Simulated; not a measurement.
# MgO (Pm-3m): from the listed cell to zero pressure

Aim: the volume at which the pressure of MgO (Pm-3m) vanishes.

Program: an electronic-structure code. Level of theory: DFT PBE, scalar-relativistic, plane waves, PAW. These are calculated values, not measurements.

## Step 1: The system as given

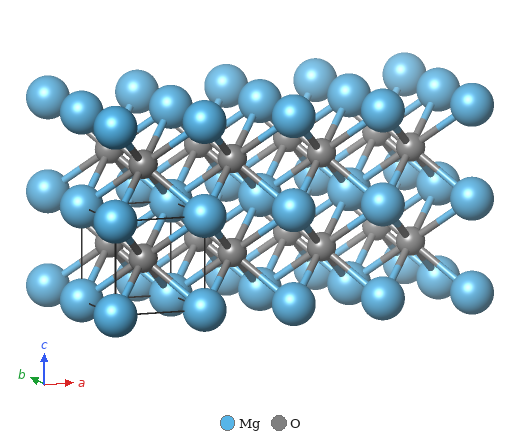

The starting structure, seen slightly off an axis (magnesium blue, oxygen grey). 4×2×2 cells are drawn. Atoms on the faces are drawn again on the opposite ones.

Coordinates:

```
CELL_PARAMETERS angstrom
2.54572 0.00000 0.00000
0.00000 2.54572 0.00000
0.00000 0.00000 2.54572
ATOMIC_POSITIONS crystal
Mg 0.00000 0.00000 0.00000
O 0.50000 0.50000 0.50000
```

## Step 2: First run, at the start cell

Contents of input.yaml:

```yaml
crystal:
  lattice:
    - [2.54572309, 0.0, 0.0]
    - [0.0, 2.54572309, 0.0]
    - [0.0, 0.0, 2.54572309]
  atoms:
    - { symbol: Mg, position: [0.0, 0.0, 0.0] }
    - { symbol: O, position: [0.5, 0.5, 0.5] }
basis:
  ecutwfc: 420
  ecutrho_ratio: 4
kpoints:
  mp_grid: { grid: [14, 14, 14] }
hamiltonian:
  xc: pbe
scf:
  occupations: { method: gaussian, width: 0.05 }
output:
  forces: true
  stress: true
  eigenvalues: true
```

On the command line:

```console
> dft run input.yaml --threads 1 --pin off --max-ram 2560MiB --backend cpu --events-out ev --progress --plain --runs-dir out
```

Log:

```text
Warning: RAYON_NUM_THREADS=1 ignored (pool sized by the plan → 1); use --threads N
Engine: dft, x86_64-unknown-linux-gnu
Pseudopotentials: kind: paw
Pseudopotential: Mg, paw, valence charge 10, recommended cutoff 420 eV (normal), Mg.paw
Pseudopotential: O, paw, valence charge 6, recommended cutoff 420 eV (normal), O.paw
Functional definition: PBE
  parameter kappa = 0.804
  parameter beta = 0.06672455060314922
  exchange = pbe_x(kappa = kappa, mu = beta*pi^2/3)
  correlation = pbe_c(beta = beta)
Crystal: 2 atoms, lattice volume = 16.498 Å³
Basis set: ecut = 420 eV, 341 PW (Γ), exchange–correlation on 36×36×36 points (8 copies of the dense FFT grid, shifted against one another)
Bands: 12, of which v1, the nominal top of the filled ones, is band 8 counted from 1 (7 counted from 0)
Symmetry: 48 space group operations
Space group: Pm-3m (ITA 221), of the structure as read, at distance tolerance 2.5e-5 Å
k-points: 120 of 2744
Non-local potential: Mg, projectors of the file, l = 0: 3, l = 1: 2, l = 2: 1
Non-local potential: O, projectors of the file, l = 0: 2, l = 1: 2, l = 2: 1
PAW form: soft (Blöchl's): semilocal exchange-correlation on the pseudo side does not see the compensation charge
PAW one-centre angular grid: Mg, 110 points (default); XC on 64 Gauss nodes
PAW one-centre angular grid: O, 110 points (default); XC on 64 Gauss nodes
Initial density: superposition of atomic densities (neutral atoms: chi_scale 0, normalization atom), corrected by the library's trained network
Initial wavefunctions: pseudopotential atomic-orbital guess
Functional: x = pbe(κ = 0.804, μ = 0.2195149727645171), c = pbe(β = 0.06672455060314922)
SCF iter   1: F=—  HF=-2492.481632 eV  |F-HF|=—  |Δ(HF+E_count)|=         —  Δρ=2.09e-3  dr2=4.30e-4  ethr=1.77e-3  ⟨swp⟩=5.3  Hψ=8379  notcnv=0
preconditioner: auto → none  [insulator: Δε(μ)=3.534 eV  Ē_g=18.832 eV  σ=0.050 eV  W_gap=1.00  n_scr=6 (ndim 8)  ℏωp=25.9 eV  f_vac=0.000  D(μ)=0.00/eV (n_scr^D=0)  ε∞_Penn≈2.9]
SCF iter   2: F=—  HF=-2492.481904 eV  |F-HF|=—  |Δ(HF+E_count)|=   2.72e-4  Δρ=1.24e-3  dr2=1.87e-4  ethr=2.69e-6  ⟨swp⟩=2.4  Hψ=3103  notcnv=0
SCF iter   3: F=—  HF=-2492.481984 eV  |F-HF|=—  |Δ(HF+E_count)|=   7.96e-5  Δρ=4.88e-4  dr2=2.04e-5  ethr=1.17e-6  ⟨swp⟩=2.0  Hψ=1931  notcnv=0
SCF iter   4: F=—  HF=-2492.481833 eV  |F-HF|=—  |Δ(HF+E_count)|=   1.51e-4  Δρ=8.94e-5  dr2=4.57e-7  ethr=1.27e-7  ⟨swp⟩=2.4  Hψ=1962  notcnv=0
iter 5 did not close the SCF: its close was put off for the readings that it lacked (scf_convergence_deferred on its scf_iter line)
SCF iter   5: F=-2492.481833 eV  HF=-2492.481833 eV  |F-HF|=4.02e-9  |Δ(HF+E_count)|=   1.04e-7  Δρ=7.04e-6  dr2=6.46e-9  ethr=2.86e-9  ⟨swp⟩=2.3  Hψ=1935  notcnv=0
SCF iter   6: F=-2492.481833 eV  HF=-2492.481833 eV  |F-HF|=1.86e-10  |Δ(HF+E_count)|=  5.28e-10  Δρ=1.35e-6  dr2=1.92e-10  ethr=4.04e-11  ⟨swp⟩=2.0  Hψ=4287  notcnv=0
SCF 1 converged in 6 iterations: F = -2492.481833 eV  dr2 = 1.92e-10
SCF converged after 6 iterations
Free energy (F): -2492.481833 eV
Harris-Foulkes:  -2492.481833 eV  (|F-HF|=1.86e-10)
Internal energy: -2492.481833 eV  (E = F + TS)
E sigma→0 (E₀):  -2492.481833 eV
Fermi energy:    13.366510 eV
--- Per-component energies (eV) ---
  E_band       = -266.007817
  E_kinetic    = 258.339003
  E_local      = -1479.650233  (includes V_loc(G=0)·N_el)
  E_nonlocal   = 143.069595
  E_hartree    = 505.483977
  E_xc         = -106.099002
  E_vxc        = -136.060369  (∫ρ·V_xc dr)
  E_paw        = -450.137271  (= ΣΔE_a)
  E_vpaw       = -62.676575  (= ΣTr[D̂ρ^β])
  E_aug_tail   = 0.002465  (compensation charges beyond the density's cutoff)
  E_ewald      = -1363.490368
  E_smearing   = -0.000000  (= −TS)
  E_closure    = 0.000000  (closes the sum)
  Σ components = -2492.481833   (vs F -2492.481833, Δ=0.00e0)
--- Forces (eV/Å), atoms counted from 1 ---
  atom   1  Mg    -0.00000000    -0.00000000    -0.00000000
  atom   2  O      0.00000000    -0.00000000     0.00000000
  max |Σ_I F_I| component: 7.58e-30 eV/Å
--- Stress (GPa, compression-positive) ---
       23.833046       0.000000      -0.000000
        0.000000      23.833046       0.000000
       -0.000000       0.000000      23.833046
  P = ⅓ Tr σ = 23.8330 GPa (238.330 kbar)
--- Band table (eV; the first three rows and the last of 120) ---
  k-point 0: bands = ["-63.0581", "-29.7206", "-29.7206", "-29.7206", "-7.6342", "10.4777", "10.4777", "10.4777", "15.1321", "22.2547", "22.2547", "33.6288"]
  k-point 1: bands = ["-63.0570", "-29.7301", "-29.7198", "-29.7198", "-7.5728", "9.9993", "10.5006", "10.5006", "15.4591", "22.3686", "22.4325", "33.5160"]
  k-point 2: bands = ["-63.0542", "-29.7567", "-29.7174", "-29.7174", "-7.3953", "8.8976", "10.5640", "10.5640", "16.1662", "22.7085", "22.8403", "33.1763"]
  k-point 119: bands = ["-62.9987", "-29.8508", "-29.8508", "-29.8508", "-4.1010", "7.4837", "7.4837", "7.4837", "19.5724", "19.5724", "19.5724", "29.7892"]
```

Wall time 0.79 s (1 thread of Intel Xeon 6975P-C (Granite Rapids), shared host); peak memory 0.31 GiB.

In short: volume 8.249 Å³/atom, pressure 23.83 GPa, mesh gap 3.53 eV.

## Step 3: Next volume, run 2

input.yaml: that of step 2 with these lines changed.

```diff
@@ -2,5 +2,5 @@
   lattice:
-    - [2.54572309, 0.0, 0.0]
-    - [0.0, 2.54572309, 0.0]
-    - [0.0, 0.0, 2.54572309]
+    - [2.643730426, 0.0, 0.0]
+    - [0.0, 2.643730426, 0.0]
+    - [0.0, 0.0, 2.643730426]
   atoms:
```

On the command line:

```console
> dft run input.yaml --threads 1 --pin off --max-ram 2560MiB --backend cpu --events-out ev --progress --plain --runs-dir out
```

Log:

```text
Warning: RAYON_NUM_THREADS=1 ignored (pool sized by the plan → 1); use --threads N
[... 9 set-up lines as earlier in the session ...]
Crystal: 2 atoms, lattice volume = 18.478 Å³
Basis set: ecut = 420 eV, 365 PW (Γ), exchange–correlation on 36×36×36 points (8 copies of the dense FFT grid, shifted against one another)
Bands: 12, of which v1, the nominal top of the filled ones, is band 8 counted from 1 (7 counted from 0)
[... 1 set-up line as earlier in the session ...]
Space group: Pm-3m (ITA 221), of the structure as read, at distance tolerance 2.6e-5 Å
k-points: 120 of 2744
[... 8 set-up lines as earlier in the session ...]
SCF iter   1: F=—  HF=-2492.633360 eV  |F-HF|=—  |Δ(HF+E_count)|=         —  Δρ=1.63e-3  dr2=3.18e-4  ethr=1.77e-3  ⟨swp⟩=5.5  Hψ=8378  notcnv=0
preconditioner: auto → none  [insulator: Δε(μ)=2.422 eV  Ē_g=17.515 eV  σ=0.050 eV  W_gap=1.00  n_scr=6 (ndim 8)  ℏωp=24.4 eV  f_vac=0.000  D(μ)=0.00/eV (n_scr^D=0)  ε∞_Penn≈2.9]
SCF iter   2: F=—  HF=-2492.633416 eV  |F-HF|=—  |Δ(HF+E_count)|=   5.56e-5  Δρ=1.24e-3  dr2=2.49e-4  ethr=1.98e-6  ⟨swp⟩=2.7  Hψ=3123  notcnv=0
SCF iter   3: F=—  HF=-2492.633445 eV  |F-HF|=—  |Δ(HF+E_count)|=   2.88e-5  Δρ=3.19e-4  dr2=9.24e-6  ethr=1.56e-6  ⟨swp⟩=2.1  Hψ=1781  notcnv=0
SCF iter   4: F=—  HF=-2492.633377 eV  |F-HF|=—  |Δ(HF+E_count)|=   6.76e-5  Δρ=4.16e-5  dr2=1.49e-7  ethr=5.78e-8  ⟨swp⟩=2.2  Hψ=1919  notcnv=0
iter 5 did not close the SCF: its close was put off for the readings that it lacked (scf_convergence_deferred on its scf_iter line)
SCF iter   5: F=-2492.633377 eV  HF=-2492.633377 eV  |F-HF|=3.43e-8  |Δ(HF+E_count)|=   3.25e-8  Δρ=1.84e-5  dr2=4.46e-8  ethr=9.33e-10  ⟨swp⟩=2.0  Hψ=2400  notcnv=0
SCF iter   6: F=-2492.633377 eV  HF=-2492.633377 eV  |F-HF|=3.05e-9  |Δ(HF+E_count)|=   1.01e-8  Δρ=5.28e-6  dr2=3.80e-9  ethr=2.79e-10  ⟨swp⟩=2.0  Hψ=4444  notcnv=0
SCF 1 converged in 6 iterations: F = -2492.633377 eV  dr2 = 3.80e-9
SCF converged after 6 iterations
Free energy (F): -2492.633377 eV
Harris-Foulkes:  -2492.633377 eV  (|F-HF|=3.05e-9)
Internal energy: -2492.633377 eV  (E = F + TS)
E sigma→0 (E₀):  -2492.633377 eV
Fermi energy:    11.123782 eV
--- Per-component energies (eV) ---
  E_band       = -291.037439
  E_kinetic    = 254.700758
  E_local      = -1553.309981  (includes V_loc(G=0)·N_el)
  E_nonlocal   = 142.853915
  E_hartree    = 531.280793
  E_xc         = -104.974037
  E_vxc        = -134.524928  (∫ρ·V_xc dr)
  E_paw        = -450.243669  (= ΣΔE_a)
  E_vpaw       = -63.320157  (= ΣTr[D̂ρ^β])
  E_aug_tail   = 0.002433  (compensation charges beyond the density's cutoff)
  E_ewald      = -1312.943588
  E_smearing   = -0.000000  (= −TS)
  E_closure    = -0.000000  (closes the sum)
  Σ components = -2492.633377   (vs F -2492.633377, Δ=0.00e0)
--- Forces (eV/Å), atoms counted from 1 ---
  atom   1  Mg    -0.00000000     0.00000000    -0.00000000
  atom   2  O      0.00000000    -0.00000000     0.00000000
  max |Σ_I F_I| component: 1.19e-29 eV/Å
--- Stress (GPa, compression-positive) ---
        2.619076       0.000000       0.000000
       -0.000000       2.619076       0.000000
       -0.000000       0.000000       2.619076
  P = ⅓ Tr σ = 2.6191 GPa (26.191 kbar)
--- Band table (eV; the first three rows and the last of 120) ---
  k-point 0: bands = ["-64.8700", "-31.5619", "-31.5619", "-31.5619", "-8.5135", "8.9192", "8.9192", "8.9192", "12.3377", "20.3513", "20.3513", "30.0336"]
  k-point 1: bands = ["-64.8693", "-31.5682", "-31.5613", "-31.5613", "-8.4626", "8.4491", "8.9400", "8.9400", "12.6906", "20.4561", "20.4605", "29.9489"]
  k-point 2: bands = ["-64.8676", "-31.5860", "-31.5597", "-31.5597", "-8.3158", "7.4206", "8.9988", "8.9988", "13.4189", "20.6791", "20.7695", "29.6950"]
  k-point 119: bands = ["-64.8332", "-31.6525", "-31.6525", "-31.6525", "-5.6586", "6.3505", "6.3505", "6.3505", "17.3780", "17.3780", "17.3780", "25.9783"]
```

It took 0.84 s on 1 thread of Intel Xeon 6975P-C (Granite Rapids), shared host; peak memory 0.31 GiB.

This gives: volume 9.239 Å³/atom, pressure 2.62 GPa, mesh gap 2.43 eV.

## Step 4: Volume adjusted, run 3

input.yaml: that of step 3 with these lines changed.

```diff
@@ -2,5 +2,5 @@
   lattice:
-    - [2.643730426, 0.0, 0.0]
-    - [0.0, 2.643730426, 0.0]
-    - [0.0, 0.0, 2.643730426]
+    - [2.6605670434, 0.0, 0.0]
+    - [0.0, 2.6605670434, 0.0]
+    - [0.0, 0.0, 2.6605670434]
   atoms:
```

On the command line:

```console
> dft run input.yaml --threads 1 --pin off --max-ram 2560MiB --backend cpu --events-out ev --progress --plain --runs-dir out
```

Log:

```text
Warning: RAYON_NUM_THREADS=1 ignored (pool sized by the plan → 1); use --threads N
[... 9 set-up lines as earlier in the session ...]
Crystal: 2 atoms, lattice volume = 18.833 Å³
Basis set: ecut = 420 eV, 365 PW (Γ), exchange–correlation on 36×36×36 points (8 copies of the dense FFT grid, shifted against one another)
Bands: 12, of which v1, the nominal top of the filled ones, is band 8 counted from 1 (7 counted from 0)
[... 1 set-up line as earlier in the session ...]
Space group: Pm-3m (ITA 221), of the structure as read, at distance tolerance 2.7e-5 Å
k-points: 120 of 2744
[... 8 set-up lines as earlier in the session ...]
SCF iter   1: F=—  HF=-2492.636073 eV  |F-HF|=—  |Δ(HF+E_count)|=         —  Δρ=1.50e-3  dr2=2.71e-4  ethr=1.77e-3  ⟨swp⟩=5.7  Hψ=8370  notcnv=0
preconditioner: auto → none  [insulator: Δε(μ)=2.252 eV  Ē_g=17.302 eV  σ=0.050 eV  W_gap=1.00  n_scr=6 (ndim 8)  ℏωp=24.2 eV  f_vac=0.000  D(μ)=0.00/eV (n_scr^D=0)  ε∞_Penn≈3.0]
SCF iter   2: F=—  HF=-2492.636093 eV  |F-HF|=—  |Δ(HF+E_count)|=   2.04e-5  Δρ=1.30e-3  dr2=2.88e-4  ethr=1.69e-6  ⟨swp⟩=2.8  Hψ=3246  notcnv=0
SCF iter   3: F=—  HF=-2492.636101 eV  |F-HF|=—  |Δ(HF+E_count)|=   7.09e-6  Δρ=5.79e-4  dr2=5.63e-5  ethr=1.69e-6  ⟨swp⟩=1.8  Hψ=1651  notcnv=0
SCF iter   4: F=—  HF=-2492.636073 eV  |F-HF|=—  |Δ(HF+E_count)|=   2.72e-5  Δρ=7.82e-5  dr2=4.00e-7  ethr=3.52e-7  ⟨swp⟩=2.0  Hψ=1808  notcnv=0
iter 5 did not close the SCF: its close was put off for the readings that it lacked (scf_convergence_deferred on its scf_iter line)
SCF iter   5: F=-2492.636073 eV  HF=-2492.636074 eV  |F-HF|=5.06e-8  |Δ(HF+E_count)|=   7.75e-8  Δρ=2.17e-5  dr2=6.43e-8  ethr=2.50e-9  ⟨swp⟩=2.5  Hψ=1868  notcnv=0
SCF iter   6: F=-2492.636073 eV  HF=-2492.636073 eV  |F-HF|=2.08e-9  |Δ(HF+E_count)|=   1.55e-8  Δρ=4.20e-6  dr2=2.55e-9  ethr=4.02e-10  ⟨swp⟩=2.6  Hψ=4642  notcnv=0
SCF 1 converged in 6 iterations: F = -2492.636073 eV  dr2 = 2.55e-9
SCF converged after 6 iterations
Free energy (F): -2492.636073 eV
Harris-Foulkes:  -2492.636073 eV  (|F-HF|=2.08e-9)
Internal energy: -2492.636073 eV  (E = F + TS)
E sigma→0 (E₀):  -2492.636073 eV
Fermi energy:    10.774261 eV
--- Per-component energies (eV) ---
  E_band       = -295.035446
  E_kinetic    = 254.138738
  E_local      = -1565.524053  (includes V_loc(G=0)·N_el)
  E_nonlocal   = 142.825369
  E_hartree    = 535.608165
  E_xc         = -104.794127
  E_vxc        = -134.279372  (∫ρ·V_xc dr)
  E_paw        = -450.257619  (= ΣΔE_a)
  E_vpaw       = -63.414246  (= ΣTr[D̂ρ^β])
  E_aug_tail   = 0.002464  (compensation charges beyond the density's cutoff)
  E_ewald      = -1304.635010
  E_smearing   = -0.000000  (= −TS)
  E_closure    = -0.000000  (closes the sum)
  Σ components = -2492.636073   (vs F -2492.636073, Δ=0.00e0)
--- Forces (eV/Å), atoms counted from 1 ---
  atom   1  Mg    -0.00000000    -0.00000000     0.00000000
  atom   2  O      0.00000000    -0.00000000    -0.00000000
  max |Σ_I F_I| component: 1.48e-29 eV/Å
--- Stress (GPa, compression-positive) ---
       -0.113526       0.000000      -0.000000
       -0.000000      -0.113526       0.000000
        0.000000       0.000000      -0.113526
  P = ⅓ Tr σ = -0.1135 GPa (-1.135 kbar)
--- Band table (eV; the first three rows and the last of 120) ---
  k-point 0: bands = ["-65.1627", "-31.8585", "-31.8585", "-31.8585", "-8.6537", "8.6745", "8.6745", "8.6745", "11.9043", "20.0455", "20.0455", "29.4630"]
  k-point 1: bands = ["-65.1621", "-31.8645", "-31.8580", "-31.8580", "-8.6044", "8.2044", "8.6947", "8.6947", "12.2623", "20.1436", "20.1488", "29.3825"]
  k-point 2: bands = ["-65.1605", "-31.8811", "-31.8565", "-31.8565", "-8.4625", "7.1876", "8.7530", "8.7530", "12.9934", "20.3323", "20.4579", "29.1410"]
  k-point 119: bands = ["-65.1289", "-31.9436", "-31.9436", "-31.9436", "-5.9031", "6.1715", "6.1715", "6.1715", "17.0302", "17.0302", "17.0302", "25.3753"]
```

It took 0.85 s on 1 thread of Intel Xeon 6975P-C (Granite Rapids), shared host; peak memory 0.31 GiB.

Read off: volume 9.417 Å³/atom, pressure -0.11 GPa, mesh gap 2.26 eV.

## Step 5: The runs together

```csv
run,functional,volume (Å³/atom),pressure (GPa),energy from the first of its functional (meV/atom),k mesh
1,PBE,8.249,23.83,0.0,14×14×14
2,PBE,9.239,2.62,-75.8,14×14×14
3,PBE,9.417,-0.11,-77.1,14×14×14
```

## Step 6: Results

```
         quantity                                                                      value
           volume                                                              9.417 Å³/atom
         pressure                                                                  -0.11 GPa
conventional cell  a = 2.661 Å, b = 2.661 Å, c = 2.661 Å, α = 90.00°, β = 90.00°, γ = 90.00°
  gap on the mesh                                                                    2.26 eV
```

**Reading.** The volume went from 8.25 to 9.42 Å³/atom (+14.2 %), where 0.11 GPa is left.

These are semilocal Kohn-Sham gaps, which aren't the measured quantity. Such gaps usually fall short of the measured ones.
